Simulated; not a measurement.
## Geometry relaxation, with input and output: GaH₄O (part 1 of 2)

The run: geometry relaxation of GaH₄O, multiplicity 2. Method and program: UKS PBE/def2-SVP.

The input holds or restrains some coordinates. It belongs to a series of runs on one base structure; here: pulled along the bonds that form and break, towards end B.

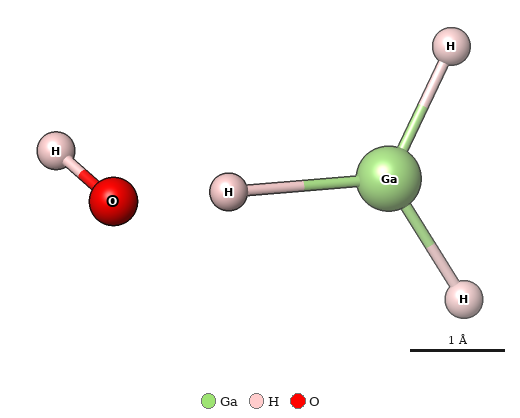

The starting structure (ball-and-stick view, seen at a tilt). Sticks mark near contacts. Bond lengths as drawn: Ga–H 1.57 to 1.82 Å and H–O 1.01 Å.

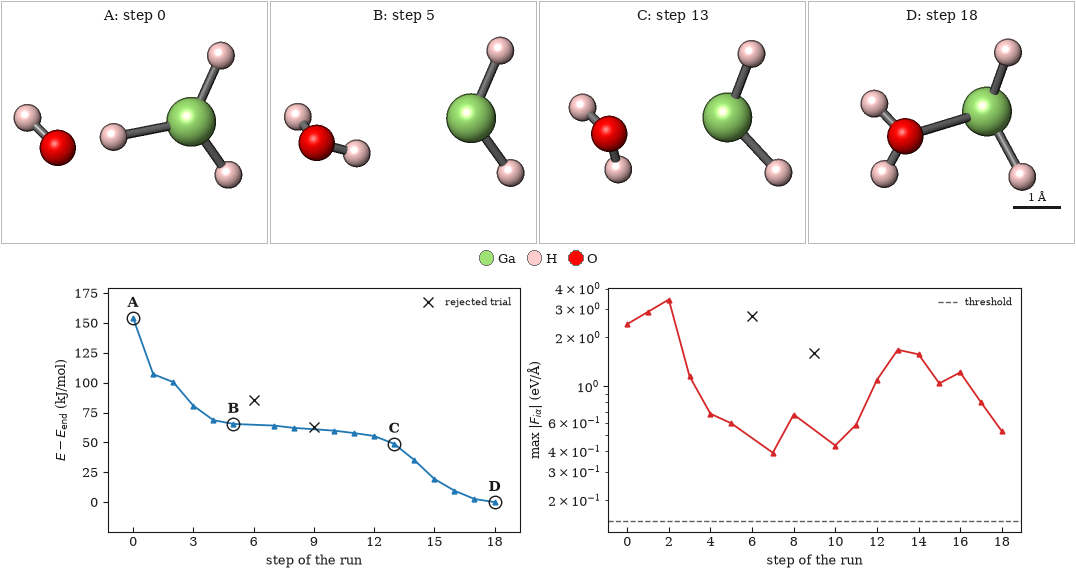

Frames of the restrained relaxation (ball-and-stick view, seen at a tilt) above the curves, on which the letters mark them (the first geometry is step 0 here and step 1 in the log).

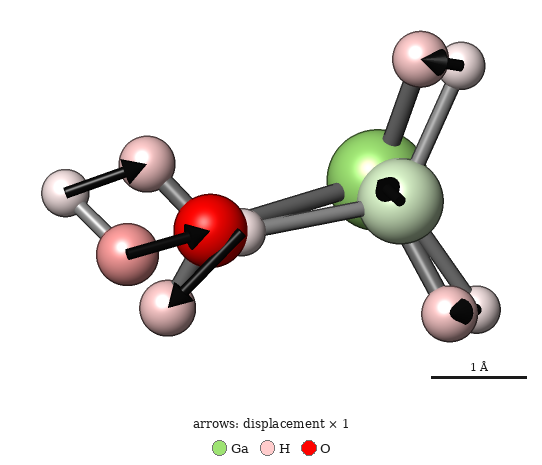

Start (faint) and end (solid) with the displacements as black arrows, at true length (ball-and-stick view, seen at a tilt). The two geometries are laid on each other by the best rigid fit. The largest move after the best rigid fit is that of H2, 1.12 Å. Largest moves by element: H 1.12 Å, O 0.94 Å, Ga 0.55 Å. Among the contacts that change: Ga1–H2 1.820 → 2.767 Å, Ga1–O5 3.130 → 2.264 Å, H2–O5 1.310 → 0.991 Å, Ga1–H3 1.570 → 1.612 Å. New bonds form: H2–O5 (1.31 → 0.99 Å). The energy falls by 154.1 kJ/mol in 18 geometry steps. Largest force component: 2.4 eV/Å at the start, 0.53 eV/Å at the end. The line search rejected the trial steps at points 6, 9 (counted from 0) and went back. (Atoms are counted from 1 in the order of the input.)

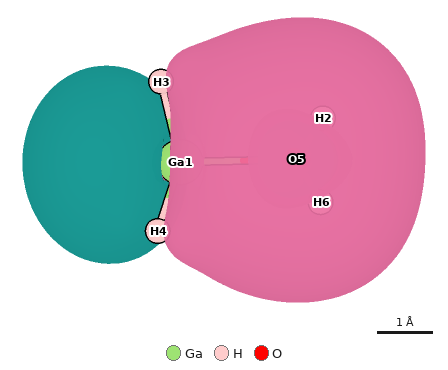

The LUMO (α) at ±0.05 Å⁻³ᐟ² (teal and pink are the two phases), seen face on. Its weight (Hirshfeld) is mainly on Ga1 (45 %), O5 (15 %), H2 (15 %) and H6 (15 %). Its energy is −1.38 eV.

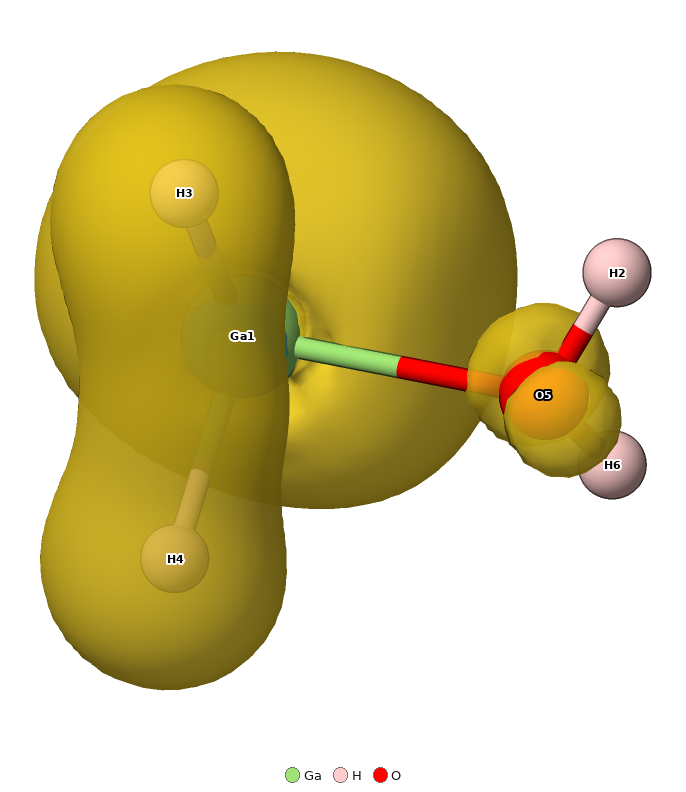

Isosurfaces of the spin density (α minus β) at +0.01 (yellow) and −0.01 e/Å³ (cyan), seen at a tilt. The unpaired spin (1 electron) lies mostly on Ga1 (about 0.8), H4 (about 0.1) and H3 (about 0.1), in electrons by Hirshfeld's partition.

The input and output of the run follow.

Input
```yaml
crystal:
  periodic: [false, false, false]
  atoms:
    - { symbol: Ga, position_ang: [0.0, 0.0, 0.0] }
    - { symbol: H, position_ang: [0.0, 0.0, 1.82] }
    - { symbol: H, position_ang: [1.3596, 0.0, -0.785] }
    - { symbol: H, position_ang: [-1.3596, 0.0, -0.785] }
    - { symbol: O, position_ang: [0.0, 0.0, 3.13] }
    - { symbol: H, position_ang: [-0.5144, -0.8011, 3.4671] }
magnetization:
  spin_polarized: true
  initial_magnetization: 1
basis:
  gaussian: { orbitals: def2-SVP }
hamiltonian:
  xc: pbe
relax:
  f_tol: 0.15
  max_steps: 25
  restrain:
    - { distance: [1, 4], at: 1.01, k: 30.0 }
    - { distance: [0, 1], at: 2.77, k: 30.0 }
output:
  orbitals: {}
```

Launch command:
```bash
dft run input.yaml --threads 2 --pin off --max-ram 3072MiB --backend cpu --events-out ev --progress --plain --runs-dir out
```

Output
```
The last accepted step is kept in [file] (removed where the run ends without a failure and the disk answers)
Engine: dft, x86_64-unknown-linux-gnu
Functional definition: PBE
  parameter kappa = 0.804
  parameter beta = 0.06672455060314922
  exchange = pbe_x(kappa = kappa, mu = beta*pi^2/3)
  correlation = pbe_c(beta = beta)
730 factors; their error is unknown
mean field evaluation 1: about -54461.8245 eV, gradient 4.3e1 eV
mean field evaluation 2: about -54326.3954 eV, gradient 1.3e2 eV
mean field evaluation 4: about -54467.7459 eV, gradient 1.6e1 eV
mean field evaluation 8: about -54468.5713 eV, gradient 9.1e-2 eV
mean field evaluation 16: about -54468.5430 eV, gradient 6.9e-5 eV
mean field -54468.54301366 eV, -2001.6820356475 hartree, gradient 2.3e-5 eV, S^2 0.752489; 1 other end points of the search recorded, 0 dependent functions left out
the calculation of the forces begins
reference -54468.54305265 eV, -2001.6820370803 hartree; 22, 21 occupied and 44, 45 virtual orbitals, 730 factors
relax step   1: F+E_penalty+E_count = -54468.54301366 eV  Δ(F+E_penalty+E_count) = +0.000e0 eV  max|allowed force component| = 2.415e0 eV/Å  E_restraint = 14.88750000 eV  max|allowed force component, restraints' pulls added| = 3.991e1 eV/Å  Δτ_max = 0.0000 Å  (43 SCF iters, accepted)
  distance H 1 - O 4 = 1.3100 Å
  distance Ga 0 - H 1 = 1.8200 Å
these checks for a lower state are left out or cut short: starts, cluster_reference, orbital_swaps, neighbouring_geometries, increment
730 factors; their error is unknown
mean field -54469.03038672 eV, -2001.6999462770 hartree, gradient 2.6e-5 eV, S^2 0.751198; 0 other end points of the search recorded, 0 dependent functions left out
[... from here on the field's lines of each further geometry are left out, up to the last ...]
relax step   2: F+E_penalty+E_count = -54469.03038672 eV  Δ(F+E_penalty+E_count) = -4.874e-1 eV  max|allowed force component| = 2.876e0 eV/Å  E_restraint = 5.40410139 eV  max|allowed force component, restraints' pulls added| = 2.366e1 eV/Å  Δτ_max = 0.1948 Å  (33 SCF iters, accepted)
relax step   3: F+E_penalty+E_count = -54469.09973743 eV  Δ(F+E_penalty+E_count) = -6.935e-2 eV  max|allowed force component| = 3.422e0 eV/Å  E_restraint = 1.04488346 eV  max|allowed force component, restraints' pulls added| = 5.915e0 eV/Å  Δτ_max = 0.1948 Å  (32 SCF iters, accepted)
relax step   4: F+E_penalty+E_count = -54469.30432746 eV  Δ(F+E_penalty+E_count) = -2.046e-1 eV  max|allowed force component| = 1.153e0 eV/Å  E_restraint = 0.00979036 eV  max|allowed force component, restraints' pulls added| = 1.575e0 eV/Å  Δτ_max = 0.1946 Å  (30 SCF iters, accepted)
relax step   5: F+E_penalty+E_count = -54469.42975851 eV  Δ(F+E_penalty+E_count) = -1.254e-1 eV  max|allowed force component| = 6.802e-1 eV/Å  E_restraint = 0.00317976 eV  max|allowed force component, restraints' pulls added| = 4.025e-1 eV/Å  Δτ_max = 0.1832 Å  (29 SCF iters, accepted)
relax step   6: F+E_penalty+E_count = -54469.46251936 eV  Δ(F+E_penalty+E_count) = -3.276e-2 eV  max|allowed force component| = 5.939e-1 eV/Å  E_restraint = 0.00455572 eV  max|allowed force component, restraints' pulls added| = 1.189e-1 eV/Å  Δτ_max = 0.2000 Å  (31 SCF iters, accepted)
relax step   7: F+E_penalty+E_count = -54469.25427980 eV  Δ(F+E_penalty+E_count) = +2.082e-1 eV  max|allowed force component| = 2.723e0 eV/Å  E_restraint = 0.09922761 eV  max|allowed force component, restraints' pulls added| = 4.439e0 eV/Å  Δτ_max = 0.1970 Å  (31 SCF iters, rejected (line search))
relax step   8: F+E_penalty+E_count = -54469.47643081 eV  Δ(F+E_penalty+E_count) = -1.391e-2 eV  max|allowed force component| = 3.916e-1 eV/Å  E_restraint = 0.00777513 eV  max|allowed force component, restraints' pulls added| = 2.759e-1 eV/Å  Δτ_max = 0.0951 Å  (30 SCF iters, accepted)
relax step   9: F+E_penalty+E_count = -54469.49658143 eV  Δ(F+E_penalty+E_count) = -2.015e-2 eV  max|allowed force component| = 6.725e-1 eV/Å  E_restraint = 0.00197860 eV  max|allowed force component, restraints' pulls added| = 4.183e-1 eV/Å  Δτ_max = 0.0999 Å  (30 SCF iters, accepted)
relax step  10: F+E_penalty+E_count = -54469.49092931 eV  Δ(F+E_penalty+E_count) = +5.652e-3 eV  max|allowed force component| = 1.602e0 eV/Å  E_restraint = 0.00560211 eV  max|allowed force component, restraints' pulls added| = 2.088e0 eV/Å  Δτ_max = 0.1467 Å  (32 SCF iters, rejected (line search))
relax step  11: F+E_penalty+E_count = -54469.52039605 eV  Δ(F+E_penalty+E_count) = -2.381e-2 eV  max|allowed force component| = 4.337e-1 eV/Å  E_restraint = 0.00511478 eV  max|allowed force component, restraints' pulls added| = 2.490e-1 eV/Å  Δτ_max = 0.0719 Å  (29 SCF iters, accepted)
relax step  12: F+E_penalty+E_count = -54469.54140306 eV  Δ(F+E_penalty+E_count) = -2.101e-2 eV  max|allowed force component| = 5.827e-1 eV/Å  E_restraint = 0.00329701 eV  max|allowed force component, restraints' pulls added| = 4.162e-1 eV/Å  Δτ_max = 0.0750 Å  (30 SCF iters, accepted)
relax step  13: F+E_penalty+E_count = -54469.56682056 eV  Δ(F+E_penalty+E_count) = -2.542e-2 eV  max|allowed force component| = 1.096e0 eV/Å  E_restraint = 0.00007719 eV  max|allowed force component, restraints' pulls added| = 1.044e0 eV/Å  Δτ_max = 0.1110 Å  (30 SCF iters, accepted)
relax step  14: F+E_penalty+E_count = -54469.63485979 eV  Δ(F+E_penalty+E_count) = -6.804e-2 eV  max|allowed force component| = 1.681e0 eV/Å  E_restraint = 0.00249865 eV  max|allowed force component, restraints' pulls added| = 2.032e0 eV/Å  Δτ_max = 0.1644 Å  (31 SCF iters, accepted)
relax step  15: F+E_penalty+E_count = -54469.77488334 eV  Δ(F+E_penalty+E_count) = -1.400e-1 eV  max|allowed force component| = 1.576e0 eV/Å  E_restraint = 0.00099216 eV  max|allowed force component, restraints' pulls added| = 1.798e0 eV/Å  Δτ_max = 0.1948 Å  (30 SCF iters, accepted)
relax step  16: F+E_penalty+E_count = -54469.93932656 eV  Δ(F+E_penalty+E_count) = -1.644e-1 eV  max|allowed force component| = 1.044e0 eV/Å  E_restraint = 0.00045510 eV  max|allowed force component, restraints' pulls added| = 8.946e-1 eV/Å  Δτ_max = 0.1953 Å  (30 SCF iters, accepted)
relax step  17: F+E_penalty+E_count = -54470.04121521 eV  Δ(F+E_penalty+E_count) = -1.019e-1 eV  max|allowed force component| = 1.221e0 eV/Å  E_restraint = 0.00031770 eV  max|allowed force component, restraints' pulls added| = 1.341e0 eV/Å  Δτ_max = 0.1949 Å  (30 SCF iters, accepted)
relax step  18: F+E_penalty+E_count = -54470.11359735 eV  Δ(F+E_penalty+E_count) = -7.238e-2 eV  max|allowed force component| = 7.998e-1 eV/Å  E_restraint = 0.00116526 eV  max|allowed force component, restraints' pulls added| = 7.288e-1 eV/Å  Δτ_max = 0.1949 Å  (29 SCF iters, accepted)
the calculation of the forces begins
reference -54470.14057452 eV, -2001.7407449262 hartree; 22, 21 occupied and 44, 45 virtual orbitals, 730 factors
```

Time and hardware: the PBE/def2-SVP relaxation behind this (6 atoms in its input) took 25 s of wall time on 2 threads of Intel Xeon Platinum 8175M (Skylake/Cascade Lake), with a peak memory of 0.16 GiB. The host was shared, and the program was a development build.
